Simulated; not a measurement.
# RuRh2: from a guess to a relaxed structure, part 4 of 4

Where does this trial cell of RuRh2 go when cell and atoms are let free, and does the end survive a random kick?

DFT PBE, scalar-relativistic, plane waves, PAW. Earlier steps stand in the parts before.

## Step 7: Random kick, then relaxation

Atoms are moved at random (σ = 0.15 Å a coordinate) and the cell is strained at random (σ = 1.5 % a component).

The input, input.yaml:

```yaml
crystal:
  lattice:
    - [4.3376393481, -0.0045423647, 0.1283960271]
    - [-2.1727534773, 3.7717643429, -0.0810646115]
    - [0.1573535569, -0.0238683193, 5.1993632134]
  atoms:
    - { symbol: Ru, position: [1.005265788, 0.9925591749, -0.0140735201] }
    - { symbol: Ru, position: [1.0146920087, 0.9895992989, 0.5224696463] }
    - { symbol: Rh, position: [0.3725969237, 0.7241985291, 0.2695422695] }
    - { symbol: Rh, position: [0.2757033965, 0.5639160768, 0.7535936092] }
    - { symbol: Rh, position: [0.6409421588, 0.3246244019, 0.2458451988] }
    - { symbol: Rh, position: [0.6907997243, 0.4051025184, 0.7226227963] }
basis:
  ecutwfc: 420
kpoints:
  mp_grid: { grid: [6, 6, 4] }
hamiltonian:
  xc: pbe
scf:
  occupations: { method: gaussian, width: 0.2 }
  lower_state_search: "off"
output:
  forces: true
  stress: true
  eigenvalues: true
relax:
  adjacent_minimum: "off"
  f_tol: 0.025
  max_steps: 60
  cell: { stress_tol: 0.25 }
```

The run is started by

```console
dft run input.yaml --threads 1 --pin off --max-ram 2560MiB --backend cpu --events-out ev --progress --plain --runs-dir out
```

Standard output:

```text
Warning: RAYON_NUM_THREADS=1 ignored (pool sized by the plan → 1); use --threads N
Engine: dft, aarch64-unknown-linux-gnu
Pseudopotentials: kind: paw
Pseudopotential: Ru, paw, valence charge 16, recommended cutoff 420 eV (normal), Ru.paw
Pseudopotential: Rh, paw, valence charge 17, recommended cutoff 420 eV (normal), Rh.paw
Functional definition: PBE
  parameter kappa = 0.804
  parameter beta = 0.06672455060314922
  exchange = pbe_x(kappa = kappa, mu = beta*pi^2/3)
  correlation = pbe_c(beta = beta)
Crystal: 6 atoms, lattice volume = 84.935 Å³
Basis set: ecut = 420 eV, 1675 PW (Γ), exchange–correlation on 60×60×72 points (8 copies of the dense FFT grid, shifted against one another)
Bands: 60, of which v1, the nominal top of the filled ones, is band 50 counted from 1 (49 counted from 0)
Symmetry: 1 space group operations
Space group: P1 (ITA 1), of the structure as read, at distance tolerance 4.4e-5 Å
k-points: 76 of 144 (time reversal used)
Non-local potential: Ru, projectors of the file, l = 0: 3, l = 1: 2, l = 2: 2, l = 3: 1
Non-local potential: Rh, projectors of the file, l = 0: 3, l = 1: 2, l = 2: 2, l = 3: 1
PAW form: soft (Blöchl's): semilocal exchange-correlation on the pseudo side does not see the compensation charge
PAW one-centre angular grid: Ru, 590 points (default); XC on 64 Gauss nodes
PAW one-centre angular grid: Rh, 590 points (default); XC on 64 Gauss nodes
Initial density: superposition of atomic densities (neutral atoms: chi_scale 0, normalization atom), corrected by the library's trained network
Initial wavefunctions: pseudopotential atomic-orbital guess
Functional: x = pbe(κ = 0.804, μ = 0.2195149727645171), c = pbe(β = 0.06672455060314922)
SCF iter   1: F=—  HF=-37365.082879 eV  |F-HF|=—  |Δ(HF+E_count)|=         —  Δρ=1.57e-2  dr2=2.45e-1  ethr=1.77e-3  ⟨swp⟩=5.0  Hψ=14412  notcnv=0
preconditioner: auto → Kerker (q_TF=auto, 2.804 Å⁻¹)  [metal: Δε(μ)=0.004 eV  Ē_g=5.602 eV  σ=0.200 eV  W_gap=0.01  n_scr=22 (ndim 8)  ℏωp=29.1 eV  f_vac=0.000  D(μ)=9.57/eV (n_scr^D=122)]
SCF iter   2: F=—  HF=-37365.077264 eV  |F-HF|=—  |Δ(HF+E_count)|=   5.62e-3  Δρ=7.32e-3  dr2=5.34e-2  ethr=2.45e-4  ⟨swp⟩=1.0  Hψ=5244  notcnv=0
SCF iter   3: F=—  HF=-37365.076095 eV  |F-HF|=—  |Δ(HF+E_count)|=   1.17e-3  Δρ=1.20e-3  dr2=1.23e-3  ethr=5.34e-5  ⟨swp⟩=1.0  Hψ=4474  notcnv=0
SCF iter   4: F=—  HF=-37365.076111 eV  |F-HF|=—  |Δ(HF+E_count)|=   1.59e-5  Δρ=2.34e-4  dr2=1.02e-4  ethr=1.23e-6  ⟨swp⟩=2.4  Hψ=7637  notcnv=0
SCF iter   5: F=—  HF=-37365.076100 eV  |F-HF|=—  |Δ(HF+E_count)|=   1.14e-5  Δρ=8.88e-5  dr2=1.01e-5  ethr=1.02e-7  ⟨swp⟩=2.0  Hψ=7244  notcnv=0
SCF iter   6: F=—  HF=-37365.076085 eV  |F-HF|=—  |Δ(HF+E_count)|=   1.42e-5  Δρ=3.03e-5  dr2=6.63e-7  ethr=1.01e-8  ⟨swp⟩=1.3  Hψ=5135  notcnv=0
SCF iter   7: F=—  HF=-37365.076085 eV  |F-HF|=—  |Δ(HF+E_count)|=   4.23e-8  Δρ=1.20e-5  dr2=1.07e-7  ethr=1.00e-10  ⟨swp⟩=8.1  Hψ=17718  notcnv=0
SCF iter   8: F=-37365.076085 eV  HF=-37365.076085 eV  |F-HF|=7.20e-9  |Δ(HF+E_count)|=   4.93e-9  Δρ=2.97e-6  dr2=1.13e-8  ethr=1.00e-10  ⟨swp⟩=3.7  Hψ=12759  notcnv=0
SCF 1 converged in 8 iterations: F = -37365.076085 eV  dr2 = 1.13e-8
relax step   1: F+E_penalty+E_count = -37365.07608536 eV  Δ(F+E_penalty+E_count) = +0.000e0 eV  max|allowed force component| = 5.138e0 eV/Å  Δτ_max = 0.0000 Å  P = +21.305 GPa  Ω = 84.935 Å³  (8 SCF iters, dr2 threshold 1.00e-7 eV, accepted)
Crystal: 6 atoms, lattice volume = 88.137 Å³
Basis set: ecut = 420 eV, 1729 PW (Γ), exchange–correlation on 60×60×72 points (8 copies of the dense FFT grid, shifted against one another)
Initial density: handed on by an earlier stage of this run
Initial wavefunctions: those handed on with the density
iter 1 solved again at ethr=6.22e-4 eV; its pass at ethr=3.10e-3 eV (dr2=6.22e-1 eV) is discarded
SCF iter   1: F=—  HF=-37366.980617 eV  |F-HF|=—  |Δ(HF+E_count)|=         —  Δρ=2.90e-2  dr2=6.24e-1  ethr=6.22e-4  ⟨swp⟩=1.0  Hψ=18161  notcnv=0
preconditioner: auto → Kerker (q_TF=auto, 2.786 Å⁻¹)  [metal: Δε(μ)=0.012 eV  Ē_g=5.221 eV  σ=0.200 eV  W_gap=0.03  n_scr=22 (ndim 8)  ℏωp=28.5 eV  f_vac=0.000  D(μ)=8.28/eV (n_scr^D=102)]
SCF iter   2: F=—  HF=-37366.953483 eV  |F-HF|=—  |Δ(HF+E_count)|=   2.71e-2  Δρ=1.47e-2  dr2=1.69e-1  ethr=6.22e-4  ⟨swp⟩=1.0  Hψ=4560  notcnv=0
SCF iter   3: F=—  HF=-37366.946333 eV  |F-HF|=—  |Δ(HF+E_count)|=   7.15e-3  Δρ=2.40e-3  dr2=4.05e-3  ethr=1.69e-4  ⟨swp⟩=1.0  Hψ=4560  notcnv=0
SCF iter   4: F=—  HF=-37366.946234 eV  |F-HF|=—  |Δ(HF+E_count)|=   9.99e-5  Δρ=5.82e-4  dr2=2.95e-4  ethr=4.05e-6  ⟨swp⟩=2.3  Hψ=7113  notcnv=0
SCF iter   5: F=—  HF=-37366.946233 eV  |F-HF|=—  |Δ(HF+E_count)|=   1.03e-6  Δρ=1.91e-4  dr2=3.18e-5  ethr=2.95e-7  ⟨swp⟩=2.5  Hψ=7369  notcnv=0
SCF iter   6: F=—  HF=-37366.946226 eV  |F-HF|=—  |Δ(HF+E_count)|=   6.17e-6  Δρ=6.97e-5  dr2=3.95e-6  ethr=3.18e-8  ⟨swp⟩=2.6  Hψ=7735  notcnv=0
SCF iter   7: F=-37366.946226 eV  HF=-37366.946226 eV  |F-HF|=1.63e-7  |Δ(HF+E_count)|=   1.97e-7  Δρ=1.99e-5  dr2=2.97e-7  ethr=6.00e-10  ⟨swp⟩=5.3  Hψ=18402  notcnv=0
SCF 2 converged in 7 iterations: F = -37366.946226 eV  dr2 = 2.97e-7
relax step   2: F+E_penalty+E_count = -37366.94622601 eV  Δ(F+E_penalty+E_count) = -1.870e0 eV  max|allowed force component| = 2.006e0 eV/Å  Δτ_max = 0.1948 Å  P = -2.513 GPa  Ω = 88.137 Å³  energy of the carried Pulay correction = -2.243e-3 eV  (7 SCF iters, dr2 threshold 6.00e-7 eV, accepted)
Crystal: 6 atoms, lattice volume = 84.244 Å³
Basis set: ecut = 420 eV, 1641 PW (Γ), exchange–correlation on 60×60×72 points (8 copies of the dense FFT grid, shifted against one another)
iter 1 solved again at ethr=2.09e-4 eV; its pass at ethr=3.10e-3 eV (dr2=2.09e-1 eV) is discarded
SCF iter   1: F=—  HF=-37367.591013 eV  |F-HF|=—  |Δ(HF+E_count)|=         —  Δρ=2.60e-2  dr2=2.09e-1  ethr=2.09e-4  ⟨swp⟩=1.9  Hψ=21284  notcnv=0
preconditioner: auto → Kerker (q_TF=auto, 2.807 Å⁻¹)  [metal: Δε(μ)=0.001 eV  Ē_g=5.469 eV  σ=0.200 eV  W_gap=0.00  n_scr=22 (ndim 8)  ℏωp=29.2 eV  f_vac=0.000  D(μ)=7.94/eV (n_scr^D=100)]
SCF iter   2: F=—  HF=-37367.561876 eV  |F-HF|=—  |Δ(HF+E_count)|=   2.91e-2  Δρ=1.36e-2  dr2=6.30e-2  ethr=2.09e-4  ⟨swp⟩=1.0  Hψ=4560  notcnv=0
SCF iter   3: F=—  HF=-37367.553401 eV  |F-HF|=—  |Δ(HF+E_count)|=   8.47e-3  Δρ=2.58e-3  dr2=2.99e-3  ethr=6.30e-5  ⟨swp⟩=2.0  Hψ=6505  notcnv=0
SCF iter   4: F=—  HF=-37367.553083 eV  |F-HF|=—  |Δ(HF+E_count)|=   3.18e-4  Δρ=5.52e-4  dr2=1.46e-4  ethr=2.99e-6  ⟨swp⟩=2.7  Hψ=7936  notcnv=0
SCF iter   5: F=—  HF=-37367.553083 eV  |F-HF|=—  |Δ(HF+E_count)|=   5.06e-7  Δρ=2.26e-4  dr2=3.07e-5  ethr=1.46e-7  ⟨swp⟩=2.1  Hψ=8314  notcnv=0
SCF iter   6: F=—  HF=-37367.553078 eV  |F-HF|=—  |Δ(HF+E_count)|=   5.56e-6  Δρ=6.80e-5  dr2=1.99e-6  ethr=3.07e-8  ⟨swp⟩=2.1  Hψ=6435  notcnv=0
SCF iter   7: F=-37367.553078 eV  HF=-37367.553078 eV  |F-HF|=6.86e-8  |Δ(HF+E_count)|=   3.94e-9  Δρ=2.02e-5  dr2=1.82e-7  ethr=6.00e-10  ⟨swp⟩=5.3  Hψ=16808  notcnv=0
SCF 3 converged in 7 iterations: F = -37367.553078 eV  dr2 = 1.82e-7
relax step   3: F+E_penalty+E_count = -37367.55307768 eV  Δ(F+E_penalty+E_count) = -6.069e-1 eV  max|allowed force component| = 1.170e-1 eV/Å  Δτ_max = 0.2000 Å  P = +4.324 GPa  Ω = 84.244 Å³  energy of the carried Pulay correction = +4.955e-4 eV  (7 SCF iters, dr2 threshold 6.00e-7 eV, accepted)
[... 12 lines left out ...]
relax step   4: F+E_penalty+E_count = -37367.57971379 eV  Δ(F+E_penalty+E_count) = -2.664e-2 eV  max|allowed force component| = 1.050e-2 eV/Å  Δτ_max = 0.0108 Å  P = +0.120 GPa  Ω = 85.527 Å³  energy of the carried Pulay correction = -4.210e-4 eV  (6 SCF iters, dr2 threshold 6.00e-7 eV, accepted)
[... 12 lines left out ...]
relax step   5: F+E_penalty+E_count = -37367.58250655 eV  Δ(F+E_penalty+E_count) = -2.793e-3 eV  max|allowed force component| = 2.337e-3 eV/Å  Δτ_max = 0.0040 Å  P = -0.001 GPa  Ω = 85.550 Å³  energy of the carried Pulay correction = -4.368e-4 eV  (6 SCF iters, dr2 threshold 6.00e-7 eV, accepted)
Initial wavefunctions: pseudopotential atomic-orbital guess (no wavefunctions were taken with the density)
iter 1 solved again at ethr=9.21e-8 eV; its pass at ethr=3.10e-3 eV (dr2=9.21e-5 eV) is discarded
SCF iter   1: F=—  HF=-37367.582420 eV  |F-HF|=—  |Δ(HF+E_count)|=         —  Δρ=5.46e-4  dr2=6.90e-6  ethr=9.21e-8  ⟨swp⟩=3.0  Hψ=26621  notcnv=0
preconditioner: auto → Kerker (q_TF=auto, 2.800 Å⁻¹)  [metal: Δε(μ)=0.029 eV  Ē_g=5.348 eV  σ=0.200 eV  W_gap=0.08  n_scr=22 (ndim 8)  ℏωp=29.0 eV  f_vac=0.000  D(μ)=8.23/eV (n_scr^D=108)]
SCF iter   2: F=—  HF=-37367.582760 eV  |F-HF|=—  |Δ(HF+E_count)|=   3.40e-4  Δρ=2.76e-4  dr2=1.64e-6  ethr=6.90e-9  ⟨swp⟩=1.0  Hψ=4561  notcnv=0
SCF iter   3: F=—  HF=-37367.582889 eV  |F-HF|=—  |Δ(HF+E_count)|=   1.29e-4  Δρ=1.38e-5  dr2=1.53e-8  ethr=1.64e-9  ⟨swp⟩=1.0  Hψ=4560  notcnv=0
iter 4 did not close the SCF: its close was put off for the readings that it lacked (scf_convergence_deferred on its scf_iter line)
SCF iter   4: F=-37367.582889 eV  HF=-37367.582889 eV  |F-HF|=1.38e-10  |Δ(HF+E_count)|=   2.62e-7  Δρ=1.22e-6  dr2=2.76e-10  ethr=1.53e-11  ⟨swp⟩=2.1  Hψ=6653  notcnv=0
iter 5 did not close the SCF: its close was put off for the readings that it lacked (scf_convergence_deferred on its scf_iter line)
SCF iter   5: F=-37367.582889 eV  HF=-37367.582889 eV  |F-HF|=7.28e-12  |Δ(HF+E_count)|=  1.82e-10  Δρ=2.72e-7  dr2=3.16e-11  ethr=1.00e-12  ⟨swp⟩=1.3  Hψ=4635  notcnv=0
SCF iter   6: F=-37367.582889 eV  HF=-37367.582889 eV  |F-HF|=7.28e-12  |Δ(HF+E_count)|=    0.00e0  Δρ=7.13e-8  dr2=2.11e-12  ethr=1.00e-12  ⟨swp⟩=2.1  Hψ=12155  notcnv=0
SCF 6 converged in 6 iterations: F = -37367.582889 eV  dr2 = 2.11e-12
relax step   6: F+E_penalty+E_count = -37367.58288935 eV  Δ(F+E_penalty+E_count) = -3.828e-4 eV  max|allowed force component| = 2.335e-3 eV/Å  Δτ_max = 0.0000 Å  P = -0.001 GPa  Ω = 85.550 Å³  stress off target by 6.24e-2 GPa  SCF on the basis re-selected at this cell (its energy is not comparable with the rows above)  (6 SCF iters)
basis re-selected at this cell: Δ(F+E_penalty+E_count) = -3.828e-4 eV, ΔP = -0.001 GPa vs the last step (what re-selecting the basis moved, of the pressure what is left beyond the Pulay correction that the steps carried, after the strain that the cell walked since its last selection, with what the two solves' SCF thresholds leave and, on support functions, any second-order correction that the steps lacked; it is no measure of the basis error at this ecutwfc). This SCF's stress stands 6.24e-2 GPa from its target on what of the cell is left free (relax.cell.stress_tol is 2.50e-1 GPa) and its largest allowed force component is 2.33e-3 eV/Å (relax.f_tol is 2.50e-2 eV/Å): within both
SCF converged after 6 iterations
Free energy (F): -37367.582889 eV
Harris-Foulkes:  -37367.582889 eV  (|F-HF|=7.28e-12)
Internal energy: -37367.418273 eV  (E = F + TS)
E sigma→0 (E₀):  -37367.500581 eV
Entropy (-TS):   -0.164616 eV (-27.436 meV/atom)
Fermi energy:    21.742684 eV
--- Per-component energies (eV) ---
  E_band       = -544.932323
  E_kinetic    = 3317.577724
  E_local      = -9118.926580  (includes V_loc(G=0)·N_el)
  E_nonlocal   = 2106.051473
  E_hartree    = 3134.157332
  E_xc         = -1266.542666
  E_vxc        = -1589.813194  (∫ρ·V_xc dr)
  E_paw        = -21269.461135  (= ΣΔE_a)
  E_vpaw       = -1528.139594  (= ΣTr[D̂ρ^β])
  E_aug_tail   = 0.003160  (compensation charges beyond the density's cutoff)
  E_ewald      = -14270.277582
  E_smearing   = -0.164616  (= −TS)
  E_closure    = 0.000000  (closes the sum)
  Σ components = -37367.582889   (vs F -37367.582889, Δ=0.00e0)
--- Forces (eV/Å), atoms counted from 1 ---
  atom   1  Ru    -0.00069795     0.00163529    -0.00119258
  atom   2  Ru     0.00125644    -0.00149013     0.00055744
  atom   3  Rh    -0.00071659    -0.00146406    -0.00212435
  atom   4  Rh     0.00011451     0.00121535    -0.00043906
  atom   5  Rh     0.00025056     0.00142353     0.00086403
  atom   6  Rh    -0.00020696    -0.00131998     0.00233456
  max |Σ_I F_I| component: 4.03e-8 eV/Å
--- Stress (GPa, compression-positive) ---
        0.058455      -0.020248       0.005105
       -0.020248      -0.055100      -0.003426
        0.005106      -0.003426      -0.007212
  P = ⅓ Tr σ = -0.0013 GPa (-0.013 kbar)
--- Band table (eV; the first three rows and the last of 76) ---
  k-point 0: bands = ["-57.1263", "-57.0792", "-56.9830", "-56.9387", "-51.2782", "-51.2094", "-25.2841", "-25.2838", "-25.2312", "-25.2310", "-25.1060", "-24.9598", "-24.7599", "-24.7591", "-24.7105", "-24.7098", "-24.6423", "-24.5284", "-21.6091", "-21.2004", "-21.1999", "-21.1439", "-21.1433", "-20.9822", "13.9351", "15.9702", "16.0287", "16.0292", "16.5341", "16.5356", "17.1141", "18.0931", "18.1831", "18.1925", "18.2162", "18.2189", "18.6733", "18.8052", "19.1534", "19.1609", "19.3939", "19.3967", "19.4565", "19.4664", "20.0530", "20.0532", "20.4542", "20.4599", "22.1812", "22.1828", "22.3522", "22.3598", "22.7695", "22.7730", "23.1533", "25.2643", "25.3368", "30.1445", "30.1492", "30.4129"]
  k-point 1: bands = ["-57.1194", "-57.0861", "-56.9765", "-56.9452", "-51.2681", "-51.2195", "-25.2763", "-25.2761", "-25.2390", "-25.2387", "-25.0395", "-24.8979", "-24.7527", "-24.7519", "-24.7178", "-24.7171", "-24.7117", "-24.5928", "-21.5198", "-21.1922", "-21.1916", "-21.1522", "-21.1516", "-21.0766", "14.3495", "16.2887", "16.2895", "16.3888", "16.5590", "16.7509", "16.7530", "17.8493", "17.8525", "17.9137", "17.9210", "18.4317", "18.6626", "19.0880", "19.0980", "19.1126", "19.1205", "19.1311", "19.5707", "19.5735", "20.3370", "20.3414", "20.6986", "20.6988", "21.9801", "21.9817", "22.1448", "22.3377", "22.3449", "22.5984", "22.6026", "22.6833", "28.0776", "30.6541", "30.6600", "30.6956"]
  k-point 2: bands = ["-57.1028", "-57.1027", "-56.9609", "-56.9608", "-51.2439", "-51.2439", "-25.2578", "-25.2577", "-25.2575", "-25.2573", "-24.8772", "-24.8770", "-24.7466", "-24.7465", "-24.7353", "-24.7351", "-24.7345", "-24.7345", "-21.3008", "-21.3005", "-21.1723", "-21.1722", "-21.1717", "-21.1716", "15.3970", "15.3973", "16.9927", "16.9932", "16.9943", "16.9947", "17.3058", "17.3063", "17.3098", "17.3103", "17.4136", "17.4139", "19.0351", "19.0352", "19.0439", "19.0441", "19.9829", "19.9835", "19.9859", "19.9867", "20.2091", "20.2097", "20.5133", "20.5141", "21.4453", "21.4455", "21.4464", "21.4471", "22.3790", "22.3792", "22.3849", "22.3852", "30.7981", "30.7990", "31.1941", "31.1944"]
  k-point 75: bands = ["-57.0556", "-57.0555", "-57.0085", "-57.0084", "-51.2441", "-51.2441", "-25.3052", "-25.3050", "-25.1303", "-25.1303", "-24.8669", "-24.8668", "-24.8350", "-24.8348", "-24.7903", "-24.7901", "-24.6850", "-24.6849", "-21.2969", "-21.2966", "-21.1737", "-21.1736", "-21.1710", "-21.1710", "16.5048", "16.5051", "16.7701", "16.7704", "16.8934", "16.8938", "17.1330", "17.1332", "17.8701", "17.8705", "18.4033", "18.4037", "18.7247", "18.7252", "18.9392", "18.9395", "19.3372", "19.3375", "19.8594", "19.8600", "20.0859", "20.0863", "20.9477", "20.9481", "21.0738", "21.0745", "21.1628", "21.1631", "22.6464", "22.6466", "22.6686", "22.6687", "23.6167", "23.6170", "27.5214", "27.5218"]
--- Relaxed structure (5 steps of the walk, 5 accepted, 1 SCFs on fresh bases) ---
  F+E_penalty+E_count = -37367.58288935 eV   max|allowed force component| = 2.335e-3 eV/Å   (the final SCF, on the basis selected at the relaxed cell)
  cell:  # Å, volume = 85.5495 Å³
    - [4.319403658220837, 0.0005898872742380605, -0.0002664990500128861]
    - [-2.159189176813492, 3.7434245183128927, 0.0002736369288921098]
    - [-0.00022931273976375954, 0.00018167985291484, 5.2904232388997]
  atoms:
    - { symbol: Ru, position: [0.9999907436991249, 0.9999189816480366, 1.9578247352417958e-5] }
    - { symbol: Ru, position: [0.999985222823037, 1.0000746389240527, 0.4999929033815011] }
    - { symbol: Rh, position: [0.33338094368706417, 0.6667895777042037, 0.2500376493078817] }
    - { symbol: Rh, position: [0.33334474609677084, 0.6667577345490824, 0.7500207577733893] }
    - { symbol: Rh, position: [0.6666429415057027, 0.3332109784660437, 0.24997170020433238] }
    - { symbol: Rh, position: [0.6666554021883015, 0.33324808870858136, 0.7499574110855436] }
```

Wall time 4.2 min (1 thread of Arm Neoverse V1, shared host); peak memory 0.54 GiB.

Step by step:

```csv
step,E - E(step 1) (eV/cell),largest force component (eV/Å),pressure (GPa),volume (Å³)
1,0.0000,5.1377,21.30,84.94
2,-1.8701,2.0062,-2.51,88.14
3,-2.4770,0.1170,4.32,84.24
4,-2.5036,0.0105,0.12,85.53
5,-2.5064,0.0023,0.00,85.55
6,-2.5068,0.0023,0.00,85.55
```

Step 1 is the start. Step 6 repeats the geometry before it on a plane-wave basis chosen anew for that cell, so its energy need not be comparable with the rows above.

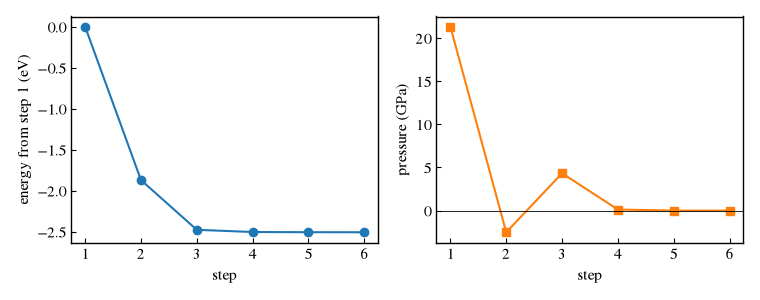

Energy and pressure along the relaxation.

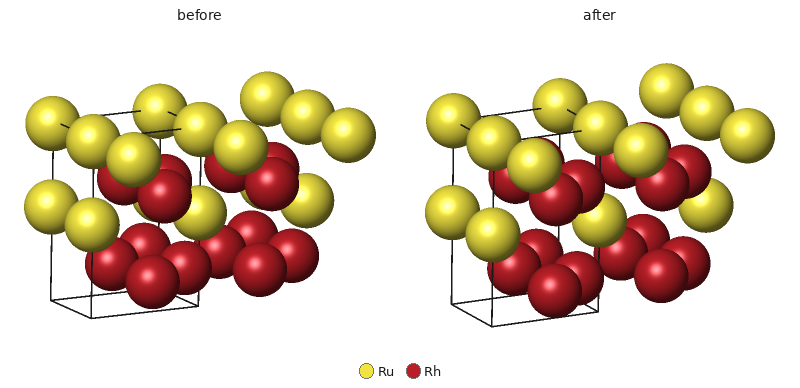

Before and after, at one scale.

|  | before | after | change |
| --- | --- | --- | --- |
| a (Å) | 4.340 | 4.319 | -0.5 % |
| b (Å) | 4.354 | 4.321 | -0.7 % |
| c (Å) | 5.202 | 5.290 | +1.7 % |
| α (°) | 92.16 | 89.99 | -2.4 % |
| β (°) | 86.57 | 90.01 | +4.0 % |
| γ (°) | 120.02 | 119.97 | 0.0 % |
| volume (Å³/atom) | 14.16 | 14.26 | +0.7 % |
| shortest distance (Å) | 2.225 | 2.495 | +12.1 % |
| space group (0.01 Å) | P1 | P6/mmm | changed |

Against the unmoved cell on the same mesh the energy changed by 0.0 meV/atom and the volume by +0.0 %. At a tolerance of 0.1 Å, which suits this loose relaxation, its space group is P6/mmm.

## Step 8: Results

The summary covers parts 1 to 4. Changes of volume or cell count from the first structure of part 1.

| quantity | value |
| --- | --- |
| symmetry at the end (tolerance 0.05 Å) | space group P6/mmm (No. 191) |
| conventional cell | a = 4.319 Å, b = 4.319 Å, c = 2.647 Å, α = 90.00°, β = 90.00°, γ = 120.00° |
| volume | 14.25 Å³/atom |
| energy over the elements | +0.24 eV/atom |
| gap on the mesh | none (metal) |

**Reading.** The space group P6/mmm (No. 191) is kept, and the volume per atom grows by 13.5 % from the first guess. The formation energy is positive, so the separate elements lie lower. The kicked cell came back to the same energy, so the end is stable against the distortions that fit this cell and this draw; modes that don't fit the cell aren't tested. Other magnetic orders were not searched.
